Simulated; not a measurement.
**One shape, several levels: C4H9Br (1-bromobutane)**

Aim: a comparison of 6 runs (HF/STO-3G, BHLYP/6-31G*, PBE/6-31G*, PBE0/6-31G*, r2SCAN/6-31G*, B3LYP/6-31G*) of C4H9Br (1-bromobutane). 

The results are computed with an electronic-structure code.

42 further runs of the same task are left out: 42 set aside as unsound or not needed. Runs told in other sessions of the task aren't counted.

### 1 Starting point

The species is C4H9Br (14 atoms), meant as a singlet with charge 0. As SMILES, `CCCCBr`. The C1–H8 distance was set to 1.638 Å, away from the relaxed value. At this shape a bond of the SMILES string is far longer than usual.

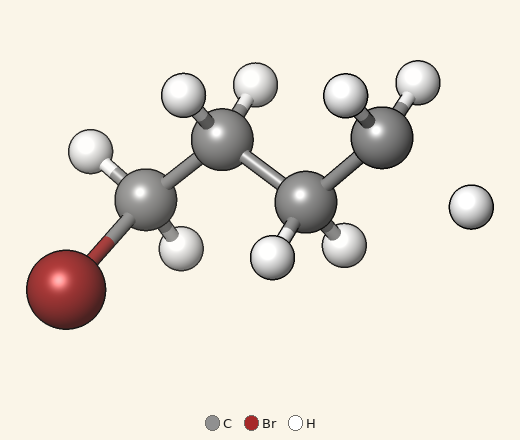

Viewed from a chosen angle; carbon grey, bromine red, hydrogen white.

### 2 A single-point energy at HF/STO-3G (run 1)

The input, run.yaml:

```yaml
basis:
  gaussian: {orbitals: STO-3G}
crystal:
  periodic: [false, false, false]
  atoms:
    - {symbol: C, position_ang: [-1.077132, 0.478603, 1.152465]}
    - {symbol: C, position_ang: [-0.211282, 0.081843, -0.029915]}
    - {symbol: C, position_ang: [1.017838, -0.705587, 0.389105]}
    - {symbol: C, position_ang: [1.898478, -1.151687, -0.751875]}
    - {symbol: Br, position_ang: [2.743488, 0.347583, -1.676085]}
    - {symbol: H, position_ang: [-1.427692, -0.399677, 1.702085]}
    - {symbol: H, position_ang: [-0.520262, 1.105643, 1.854205]}
    - {symbol: H, position_ang: [-2.395290, 1.322980, 0.670930]}
    - {symbol: H, position_ang: [0.104618, 0.975513, -0.575995]}
    - {symbol: H, position_ang: [-0.797932, -0.517617, -0.735845]}
    - {symbol: H, position_ang: [1.611638, -0.124517, 1.102225]}
    - {symbol: H, position_ang: [0.702758, -1.615007, 0.918875]}
    - {symbol: H, position_ang: [1.338198, -1.683237, -1.520215]}
    - {symbol: H, position_ang: [2.724378, -1.773617, -0.413405]}
accuracy: high
magnetization: {spin_polarized: false, initial_magnetization: 0}
output: {orbitals: {seedname: orbitals}}
hamiltonian: {xc: hf}
```

Command:

```sh
$ dft run run.yaml --threads 1 --pin off --max-ram 3480MiB --events-out events.jsonl --progress --plain --runs-dir runs
```

The program printed:

```text
Warning: RAYON_NUM_THREADS=1 ignored (pool sized by the plan → 1); use --threads N
Functional definition: HF
  name "HF"
  exchange = exact_x
  correlation = 0
886 factors; integrals over basis functions are off by at most 1.4e-7 eV
mean field evaluation 1: about -73452.7583 eV, gradient 2.1e1 eV
mean field evaluation 2: about -73453.0612 eV, gradient 2.1e1 eV
mean field evaluation 4: about -73455.1543 eV, gradient 1.5e0 eV
mean field evaluation 8: about -73455.1656 eV, gradient 6.4e-5 eV
mean field -73455.16558591 eV, -2699.4275455825 hartree, gradient 1.8e-8 eV, S^2 0.000000; 0 other end points of the search recorded, 0 dependent functions left out
reference -73455.16558591 eV, -2699.4275455825 hartree; 34, 34 occupied and 13, 13 virtual orbitals, 886 factors
Total energy: -73455.16558591 eV, -2699.4275455825 hartree
```

Run time: 0.52 s. Hardware: 1 thread of Intel Xeon 6975P-C (Granite Rapids), shared host; peak memory 0.13 GiB.

### 3 The energy at BHLYP/6-31G(d) (spherical functions) (run 2)

Edit run.yaml of step 2 so:

```diff
@@ -1,3 +1 @@
-basis:
-  gaussian: {orbitals: STO-3G}
 crystal:
@@ -19,5 +17,8 @@
     - {symbol: H, position_ang: [2.724378, -1.773617, -0.413405]}
+basis:
+  gaussian:
+    orbitals: 6-31G_st_-spherical.json
+hamiltonian:
+  xc: {name: BHLYP}
 accuracy: high
-magnetization: {spin_polarized: false, initial_magnetization: 0}
 output: {orbitals: {seedname: orbitals}}
-hamiltonian: {xc: hf}
```

The basis set 6-31G* is read from a file made from the Basis Set Exchange's data (not shown).

Command:

```sh
$ dft run run.yaml --threads 1 --pin off --max-ram 3480MiB --events-out events.jsonl --progress --plain --runs-dir runs
```

The program printed:

```text
Warning: RAYON_NUM_THREADS=1 ignored (pool sized by the plan → 1); use --threads N
Functional definition: BHLYP
  name "BHLYP"
  parameter a = 0.5
  exchange = (1 - a)*b88_x + a*exact_x
  correlation = lyp_c
2554 factors; integrals over basis functions are off by at most 1.0e-8 eV
mean field evaluation 1: about -74324.2901 eV, gradient 3.7e1 eV
mean field evaluation 2: about -74324.7965 eV, gradient 3.4e1 eV
mean field evaluation 4: about -74327.8828 eV, gradient 1.1e0 eV
mean field evaluation 8: about -74327.9274 eV, gradient 1.9e-2 eV
mean field evaluation 16: about -74327.9274 eV, gradient 3.4e-6 eV
mean field -74327.92740995 eV, -2731.5009510368 hartree, gradient 3.0e-8 eV, S^2 0.000000; 0 other end points of the search recorded, 0 dependent functions left out
reference -74327.92743818 eV, -2731.5009520743 hartree; 34, 34 occupied and 72, 72 virtual orbitals, 2554 factors
Total energy: -74327.92743818 eV, -2731.5009520743 hartree
```

Wall time 8.4 s (1 thread of Intel Xeon 6975P-C (Granite Rapids), shared host); peak memory 0.48 GiB.

Runs 3 to 5 aren't shown in full; the table further down has their settings and results.

### 4 The energy at B3LYP/6-31G(d) (Cartesian functions) (run 6)

The input, molecule.yaml:

```yaml
basis:
  gaussian:
    orbitals: "6-31G*"
crystal:
  periodic: [false, false, false]
  atoms:
    - symbol: C
      position_ang: [-1.077132, 0.478603, 1.152465]
    - symbol: C
      position_ang: [-0.211282, 0.081843, -0.029915]
    - symbol: C
      position_ang: [1.017838, -0.705587, 0.389105]
    - symbol: C
      position_ang: [1.898478, -1.151687, -0.751875]
    - symbol: Br
      position_ang: [2.743488, 0.347583, -1.676085]
    - symbol: H
      position_ang: [-1.427692, -0.399677, 1.702085]
    - symbol: H
      position_ang: [-0.520262, 1.105643, 1.854205]
    - symbol: H
      position_ang: [-2.395290, 1.322980, 0.670930]
    - symbol: H
      position_ang: [0.104618, 0.975513, -0.575995]
    - symbol: H
      position_ang: [-0.797932, -0.517617, -0.735845]
    - symbol: H
      position_ang: [1.611638, -0.124517, 1.102225]
    - symbol: H
      position_ang: [0.702758, -1.615007, 0.918875]
    - symbol: H
      position_ang: [1.338198, -1.683237, -1.520215]
    - symbol: H
      position_ang: [2.724378, -1.773617, -0.413405]
total_charge: 0
hamiltonian:
  xc: {name: B3LYP}
accuracy: high
output:
  orbitals: {seedname: orbitals}
```

Command:

```sh
$ dft run molecule.yaml --threads 1 --pin off --max-ram 3480MiB --events-out events.jsonl --progress --plain --runs-dir runs
```

The program printed:

```text
Warning: RAYON_NUM_THREADS=1 ignored (pool sized by the plan → 1); use --threads N
Functional definition: B3LYP
  name "B3LYP"
  parameter a0 = 0.2
  parameter ax = 0.72
  parameter ac = 0.81
  exchange = (1 - a0 - ax)*slater_x + ax*b88_x + a0*exact_x
  correlation = (1 - ac)*vwn_rpa_c + ac*lyp_c
2593 factors; integrals over basis functions are off by at most 5.2e-9 eV
mean field evaluation 1: about -74324.7374 eV, gradient 5.4e1 eV
mean field evaluation 2: about -74317.3683 eV, gradient 7.3e1 eV
mean field evaluation 4: about -74332.2272 eV, gradient 2.5e0 eV
mean field evaluation 8: about -74332.4205 eV, gradient 2.2e-1 eV
mean field evaluation 16: about -74332.4206 eV, gradient 6.6e-5 eV
mean field -74332.42062503 eV, -2731.6660736454 hartree, gradient 5.8e-8 eV, S^2 0.000000; 0 other end points of the search recorded, 0 dependent functions left out
reference -74332.42066665 eV, -2731.6660751752 hartree; 34, 34 occupied and 79, 79 virtual orbitals, 2593 factors
Total energy: -74332.42066665 eV, -2731.6660751752 hartree
```

It took 8.1 s on 1 thread of Intel Xeon 6975P-C (Granite Rapids), shared host; peak memory 0.5 GiB.

### 5 Overview of the runs

| run | level | Cartesian functions | energy (Eh) | HOMO energy (eV) | LUMO energy (eV) | HOMO–LUMO gap (eV) | wall time |
| --- | --- | --- | --- | --- | --- | --- | --- |
| 1 | HF/STO-3G | no | -2699.427546 | -8.19 | 8.89 | 17.07 | 0.52 s |
| 2 | BHLYP/6-31G* (spherical functions) | no | -2731.500952 | -8.88 | 1.43 | 10.32 | 8.4 s |
| 3 | PBE/6-31G* (spherical functions) | no | -2731.008690 | -6.40 | -0.74 | 5.67 | 6.3 s |
| 4 | PBE0/6-31G* (spherical functions) | no | -2731.128253 | -7.74 | 0.30 | 8.03 | 8.4 s |
| 5 | r2SCAN/6-31G* (spherical functions) | no | -2731.492997 | -6.75 | -0.53 | 6.21 | 11 s |
| 6 | B3LYP/6-31G* (Cartesian functions) | yes | -2731.666075 | -7.45 | 0.05 | 7.50 | 8.1 s |

### 6 Outcome

| quantity | value |
| --- | --- |
| run 6: total energy | -2731.66608 Eh |
| run 6: HOMO energy | -7.45 eV |
| run 6: LUMO energy | 0.05 eV |
| run 6: HOMO–LUMO gap | 7.50 eV |

The HOMO–LUMO gap runs from 5.67 eV (PBE/6-31G*) to 17.07 eV (HF/STO-3G). The two ends differ in method and basis. Totals of different functionals can't be ranked against each other. In run 1 the basis is minimal, so the values are rough. In all runs a closed-shell determinant meets a far-stretched bond; if it breaks into open shells, such a determinant describes it badly, and no broken-symmetry solution was shown. All runs together took 43 s, the longest 11 s.
